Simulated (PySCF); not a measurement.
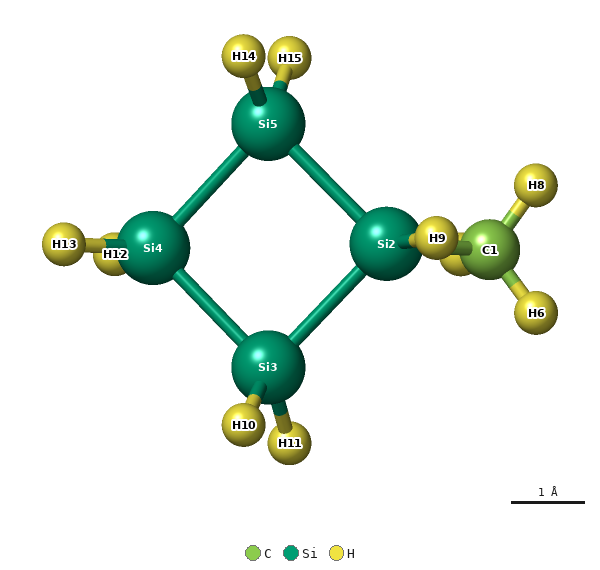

Figure 1. The input geometry (ball-and-stick view, seen on its broad side; atoms are numbered from 1 in the order of the input). Bond lengths as drawn: C–H 1.09 Å, C–Si 1.91 Å, H–Si 1.47 to 1.48 Å and Si–Si 2.35 to 2.37 Å.

**NMR shielding calculation of CH10Si4**

CH10Si4, computed with GIAO PBE0/6-31G NMR shielding, non-relativistic, gas phase (PySCF 2.14.0).

Some settings of this run were made unusual or wrong on purpose. The geometry comes from this level: GFN2-xTB. Figures and captions count atoms from 1; the log counts them from 0 in places.

### The input
```
{"job": {"kind": "nmr", "xc": "PBE0", "basis": "6-31G", "pop": true, "scf": {"level_shift": 2.0, "max_cycle": 78}}, "charge": 0, "multiplicity": 1}
C      2.287595    -0.532060    -0.575275
Si     0.899448    -0.227023     0.694912
Si    -1.061367    -1.471364     0.242755
Si    -2.206005     0.530563    -0.231456
Si    -0.287254     1.783631     0.310343
H      2.702130    -1.532240    -0.487774
H      1.910640    -0.422407    -1.588301
H      3.105133     0.172393    -0.452102
H      1.551210    -0.410903     2.007200
H     -1.602982    -2.251457     1.363811
H     -0.994542    -2.467506    -0.836297
H     -2.704247     0.677578    -1.606549
H     -3.405344     0.798735     0.572707
H     -0.430323     2.677478     1.467845
H      0.231494     2.682571    -0.731078
```

The first line tells a small driver script what to run in PySCF; the rest is the geometry in Å.

Launched with:
```bash
OMP_NUM_THREADS=1 python <driver script> task.json out
```

### Log
```
final grid: 112632 points
cycle   1  E = -1201.2318565532  dE =  2.116e-01  |g| = 6.038e-01  |ddm| = 3.196e+00
cycle   2  E = -1201.3168437239  dE = -8.499e-02  |g| = 3.246e-01  |ddm| = 3.867e-01
cycle   3  E = -1201.3430876527  dE = -2.624e-02  |g| = 2.217e-01  |ddm| = 2.408e-01
cycle   4  E = -1201.3563781419  dE = -1.329e-02  |g| = 1.532e-01  |ddm| = 1.701e-01
cycle   5  E = -1201.3627420474  dE = -6.364e-03  |g| = 1.123e-01  |ddm| = 1.270e-01
cycle   6  E = -1201.3660702796  dE = -3.328e-03  |g| = 8.541e-02  |ddm| = 9.080e-02
cycle   7  E = -1201.3680375397  dE = -1.967e-03  |g| = 6.477e-02  |ddm| = 6.888e-02
cycle   8  E = -1201.3691664398  dE = -1.129e-03  |g| = 4.970e-02  |ddm| = 5.173e-02
cycle   9  E = -1201.3698327537  dE = -6.663e-04  |g| = 3.851e-02  |ddm| = 3.959e-02
cycle  10  E = -1201.3702370274  dE = -4.043e-04  |g| = 3.003e-02  |ddm| = 3.096e-02
cycle  11  E = -1201.3704865435  dE = -2.495e-04  |g| = 2.351e-02  |ddm| = 2.442e-02
cycle  12  E = -1201.3706420188  dE = -1.555e-04  |g| = 1.846e-02  |ddm| = 1.944e-02
cycle  13  E = -1201.3707396630  dE = -9.764e-05  |g| = 1.460e-02  |ddm| = 1.559e-02
cycle  14  E = -1201.3708021137  dE = -6.245e-05  |g| = 1.157e-02  |ddm| = 1.262e-02
cycle  15  E = -1201.3708423585  dE = -4.024e-05  |g| = 9.192e-03  |ddm| = 1.025e-02
cycle  16  E = -1201.3708683495  dE = -2.599e-05  |g| = 7.339e-03  |ddm| = 8.347e-03
cycle  17  E = -1201.3708852019  dE = -1.685e-05  |g| = 5.906e-03  |ddm| = 6.794e-03
cycle  18  E = -1201.3708964070  dE = -1.121e-05  |g| = 4.764e-03  |ddm| = 5.609e-03
cycle  19  E = -1201.3709039126  dE = -7.506e-06  |g| = 3.841e-03  |ddm| = 4.632e-03
cycle  20  E = -1201.3709089103  dE = -4.998e-06  |g| = 3.115e-03  |ddm| = 3.828e-03
cycle  21  E = -1201.3709122653  dE = -3.355e-06  |g| = 2.546e-03  |ddm| = 3.171e-03
cycle  22  E = -1201.3709145618  dE = -2.297e-06  |g| = 2.083e-03  |ddm| = 2.642e-03
cycle  23  E = -1201.3709161350  dE = -1.573e-06  |g| = 1.709e-03  |ddm| = 2.205e-03
cycle  24  E = -1201.3709172169  dE = -1.082e-06  |g| = 1.408e-03  |ddm| = 1.844e-03
cycle  25  E = -1201.3709179652  dE = -7.483e-07  |g| = 1.167e-03  |ddm| = 1.542e-03
cycle  26  E = -1201.3709184880  dE = -5.228e-07  |g| = 9.696e-04  |ddm| = 1.296e-03
cycle  27  E = -1201.3709188554  dE = -3.674e-07  |g| = 8.074e-04  |ddm| = 1.089e-03
cycle  28  E = -1201.3709191131  dE = -2.577e-07  |g| = 6.763e-04  |ddm| = 9.172e-04
cycle  29  E = -1201.3709192959  dE = -1.827e-07  |g| = 5.689e-04  |ddm| = 7.738e-04
cycle  30  E = -1201.3709194265  dE = -1.307e-07  |g| = 4.793e-04  |ddm| = 6.542e-04
cycle  31  E = -1201.3709195199  dE = -9.338e-08  |g| = 4.054e-04  |ddm| = 5.539e-04
cycle  32  E = -1201.3709195870  dE = -6.712e-08  |g| = 3.441e-04  |ddm| = 4.704e-04
cycle  33  E = -1201.3709196355  dE = -4.848e-08  |g| = 2.931e-04  |ddm| = 3.994e-04
cycle  34  E = -1201.3709196708  dE = -3.532e-08  |g| = 2.499e-04  |ddm| = 3.405e-04
cycle  35  E = -1201.3709196965  dE = -2.570e-08  |g| = 2.138e-04  |ddm| = 2.903e-04
cycle  36  E = -1201.3709197153  dE = -1.878e-08  |g| = 1.835e-04  |ddm| = 2.482e-04
cycle  37  E = -1201.3709197291  dE = -1.380e-08  |g| = 1.579e-04  |ddm| = 2.123e-04
cycle  38  E = -1201.3709197393  dE = -1.019e-08  |g| = 1.360e-04  |ddm| = 1.820e-04
cycle  39  E = -1201.3709197469  dE = -7.557e-09  |g| = 1.173e-04  |ddm| = 1.564e-04
cycle  40  E = -1201.3709197524  dE = -5.585e-09  |g| = 1.015e-04  |ddm| = 1.346e-04
cycle  41  E = -1201.3709197566  dE = -4.160e-09  |g| = 8.792e-05  |ddm| = 1.158e-04
cycle  42  E = -1201.3709197597  dE = -3.116e-09  |g| = 7.621e-05  |ddm| = 9.993e-05
cycle  43  E = -1201.3709197621  dE = -2.337e-09  |g| = 6.620e-05  |ddm| = 8.635e-05
cycle  44  E = -1201.3709197638  dE = -1.747e-09  |g| = 5.757e-05  |ddm| = 7.473e-05
cycle  45  E = -1201.3709197651  dE = -1.302e-09  |g| = 5.013e-05  |ddm| = 6.473e-05
cycle  46  E = -1201.3709197661  dE = -1.008e-09  |g| = 4.368e-05  |ddm| = 5.610e-05
cycle  47  E = -1201.3709197669  dE = -7.517e-10  |g| = 3.809e-05  |ddm| = 4.873e-05
cycle  48  E = -1201.3709197674  dE = -5.780e-10  |g| = 3.323e-05  |ddm| = 4.237e-05
cycle  49  E = -1201.3709197679  dE = -4.266e-10  |g| = 2.904e-05  |ddm| = 3.683e-05
level shift removed, Fock matrix diagonalised once more
converged SCF energy = -1201.3709197679

GIAO shielding tensors (ppm)
atom      isotropic    diamagn.    paramagn.     s11        s22        s33       span
  0 C      205.003     250.710     -45.706    196.541    207.957    210.512     13.971
  1 Si     457.211     880.208    -422.997    393.765    462.496    515.373    121.608
  2 Si     503.391     882.160    -378.769    447.572    492.060    570.540    122.969
  3 Si     510.304     881.774    -371.471    457.691    499.144    574.076    116.385
  4 Si     503.236     882.159    -378.923    447.211    492.511    569.986    122.774
  5 H       32.738      30.001       2.736     27.278     29.522     41.413     14.135
  6 H       32.559      30.793       1.765     27.119     31.626     38.930     11.811
  7 H       32.739      30.003       2.736     27.266     29.541     41.411     14.145
  8 H       28.653      30.310      -1.657     25.145     26.502     34.312      9.167
  9 H       29.442      30.241      -0.799     25.859     26.509     35.958     10.100
 10 H       29.420      30.334      -0.914     25.628     26.701     35.931     10.303
 11 H       29.428      30.212      -0.783     25.942     26.274     36.069     10.127
 12 H       29.495      30.056      -0.562     25.758     26.400     36.327     10.569
 13 H       29.438      30.237      -0.799     25.853     26.511     35.949     10.095
 14 H       29.416      30.330      -0.914     25.623     26.705     35.919     10.297
```

### What the run reported

```csv
quantity,value
outcome,converged
total energy,−1201.370920 hartree
HOMO,−7.51 eV
LUMO,−0.63 eV
dipole moment,0.90 D
"isotropic shielding, C",205.0 ppm
"isotropic shielding, Si",457.2 to 510.3 ppm
"isotropic shielding, H",28.7 to 32.7 ppm
hardware,"1 CPU thread, shared host"
wall time,22 s
peak memory,0.5 GiB
```

### What went wrong

Some settings of this run were drawn to be unusual or wrong. It converged; results that depend on the unusual settings are not reference values.

Hardware: one thread of Arm Neoverse V1. The machine was shared with other jobs.
